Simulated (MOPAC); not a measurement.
# PM6-D3 run of CH3NaS (SMILES C[S][Na])

What is the vertical ionisation energy of CH3NaS at PM6-D3? 

The results are computed with MOPAC 23.2.5.

14 further runs of the same task are left out: 14 set aside as unsound or not needed.

## (1) Starting point

CH3NaS has 6 atoms, charge 0, and is taken as a singlet. As SMILES, `C[S][Na]`. The shape was relaxed beforehand at PM6-D3.

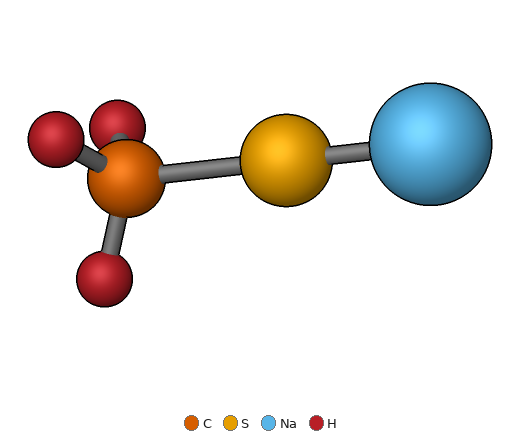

Viewed from a chosen angle; carbon orange, sulfur amber, sodium blue, hydrogen red.

## (2) The harmonic vibrations at PM6-D3

Input file calc.mop:

```
PM6-D3 FORCE THERMO(200,600,200) AUX(PRECISION=6) T=10M THREADS=1
job CH3NaS

C     -0.563109 +1     0.275926 +1    -0.448321 +1
S      0.534618 +1    -0.694880 +1     0.631433 +1
Na     1.525945 +1    -1.571794 +1     1.606952 +1
H     -1.486334 +1    -0.278184 +1    -0.658436 +1
H     -0.068675 +1     0.497180 +1    -1.402307 +1
H     -0.832152 +1     1.226173 +1     0.029343 +1
```

Run with:

```bash
$ mopac calc.mop
```

calc.out, shortened:

```text
MOPAC v23.2.5
PM6-D3 CALCULATION RESULTS
[...]
           Empirical Formula: C H3 S Na  =     6 atoms
      MOLECULAR POINT GROUP   :   C3v
[...]
 DIPOLE           X         Y         Z       TOTAL
 POINT-CHG.     4.963     0.001    -0.000     4.963
 HYBRID        -0.493    -0.000    -0.000     0.493
 SUM            4.470     0.001    -0.000     4.470
          GRADIENT NORM =   0.02635
[...]
          ZERO POINT ENERGY      21.790 KCAL/MOL
[...]
 FREQUENCY           131.86         C 1 -- S 2         +25.2% (294.3%)      0.0%
[...]
 FREQUENCY           433.29         C 1 -- Na3         +25.6% (104.0%)    100.0%
[...]
 FREQUENCY          1249.76         C 1 -- H 4         +42.9% ( 57.5%)      1.1%
[...]
 FREQUENCY          1281.00         C 1 -- H 5         +30.2% ( 53.3%)      1.3%
[...]
 FREQUENCY          2679.89         C 1 -- H 6         +62.7% ( 81.9%)     99.2%
[...]
 FREQUENCY          2762.97         C 1 -- H 6         +33.2% ( 55.5%)     96.5%
[...]
   TEMP. (K)   PARTITION FUNCTION   H.O.F.    ENTHALPY  HEAT CAPACITY ENTROPY
                                   KCAL/MOL   CAL/MOLE    CAL/K/MOL  CAL/K/MOL
 298.00  VIB.     0.5417D+01                  1158.0699     7.3417     7.2438
         ROT.     0.5318D+04                   888.2803     2.9808    20.0286
         INT.     0.2881D+05                  2046.3502    10.3225    27.2724
         TRA.     0.5672D+27                  1480.4672     4.9680    38.6562
         TOT.                      -21.498    3526.8174    15.2905    65.9286
 200.00  VIB.     0.2804D+01                   549.5889     5.1254     4.7971
         ROT.     0.2924D+04                   596.1613     2.9808    18.8400
[...]
           FORCE CONSTANT IN CARTESIAN COORDINATES (Millidynes/A)
    ATOM   CHEMICAL       X               Y               Z
   NUMBER   SYMBOL  FORCE CONSTANT  FORCE CONSTANT  FORCE CONSTANT
      1       C        4.922126        5.754101        5.754101
      2       S        5.380997        0.437130        0.437130
      3      Na        1.803958        0.052557        0.052557
      4       H        1.093924        1.398773        2.758649
      5       H        1.093596        3.627759        0.529990
      6       H        1.093897        1.209778        2.947670
[...]
 * JOB ENDED NORMALLY *
[...]
```

It took 0.06 s on 1 thread of Intel Xeon 6975P-C (Granite Rapids), shared host.

## (3) The doublet cation: a single-point energy at PM6-D3

Input file input.mop:

```
PM6-D3 CHARGE=1 UHF DOUBLET DISP 1SCF AUX(PRECISION=6) T=10M THREADS=1
CH3NaS

C -0.563109 1 0.275926 1 -0.448321 1
S 0.534618 1 -0.694880 1 0.631433 1
Na 1.525945 1 -1.571794 1 1.606952 1
H -1.486334 1 -0.278184 1 -0.658436 1
H -0.068675 1 0.497180 1 -1.402307 1
H -0.832152 1 1.226173 1 0.029343 1
```

Run with:

```bash
$ mopac input.mop
```

input.out, shortened:

```text
MOPAC v23.2.5
PM6-D3 CALCULATION RESULTS
[...]
           Empirical Formula: C H3 S Na  =     6 atoms
      MOLECULAR POINT GROUP   :   C3v
[...]
     SCF FIELD WAS ACHIEVED
[...]
                              SUM =        132.36888 KCAL/MOL = FINAL HEAT OF FORMATION
          TOTAL ENERGY            =       -337.63733 EV
          ELECTRONIC ENERGY       =       -793.91026 EV
          CORE-CORE REPULSION     =        456.27293 EV
          COSMO AREA              =        123.27 SQUARE ANGSTROMS
          COSMO VOLUME            =        114.58 CUBIC ANGSTROMS
          IONIZATION POTENTIAL    =         13.197775 EV
          ALPHA SOMO LUMO (EV)    =        -13.198 -3.225
          BETA  SOMO LUMO (EV)    =        -14.408 -5.169
          NO. OF ALPHA ELECTRONS  =          7
          NO. OF BETA  ELECTRONS  =          6
          MOLECULAR WEIGHT        =         70.0845         POINT GROUP:  C3v
[...]
                             CARTESIAN COORDINATES
   1    C       -0.563109000     0.275926000    -0.448321000
   2    S        0.534618000    -0.694880000     0.631433000
   3   Na        1.525945000    -1.571794000     1.606952000
   4    H       -1.486334000    -0.278184000    -0.658436000
   5    H       -0.068675000     0.497180000    -1.402307000
   6    H       -0.832152000     1.226173000     0.029343000
           Empirical Formula: C H3 S Na  =     6 atoms
      MOLECULAR POINT GROUP   :   C3v
[...]
              NET ATOMIC CHARGES AND DIPOLE CONTRIBUTIONS
  ATOM NO.   TYPE          CHARGE      No. of ELECS.   s-Pop       p-Pop       d-Pop
    1          C          -0.479667        4.4797     1.10501     3.37465
    2          S           0.061127        5.9389     1.86715     3.20608     0.86564
    3         Na           0.846165        0.1538     0.04206     0.11178
    4          H           0.191814        0.8082     0.80819
    5          H           0.190732        0.8093     0.80927
    6          H           0.189828        0.8102     0.81017
 DIPOLE           X         Y         Z       TOTAL
 POINT-CHG.     2.515    -2.234     2.475     4.176
 HYBRID        -0.477     0.409    -0.469     0.784
 SUM            2.038    -1.826     2.006     3.393
[...]
                    (S**2)  =    1.617193
[...]
 * JOB ENDED NORMALLY *
[...]
```

Run time: 0.04 s. Hardware: 1 thread of Intel Xeon 6975P-C (Granite Rapids), shared host.

## (4) What came out

At PM6-D3:

```
                                          quantity           value
                  run 2, PM6-D3: heat of formation  -21.5 kcal/mol
                      doublet cation: total energy    -12.40794 Eh
        doublet cation: HOMO energy (over α and β)       -13.20 eV
        doublet cation: LUMO energy (over α and β)        -5.17 eV
                 doublet cation: dispersion energy    -2.46 kJ/mol
                 doublet cation: heat of formation  132.4 kcal/mol
                              doublet cation: ⟨S²⟩           1.617
vertical ionisation energy (to the doublet cation)        6.672 eV
```

In words: The vertical ionisation energy comes to 6.67 eV (644 kJ/mol). ⟨S²⟩ (doublet cation) is 1.62 where a pure doublet has 0.75: the reference is spin-contaminated.
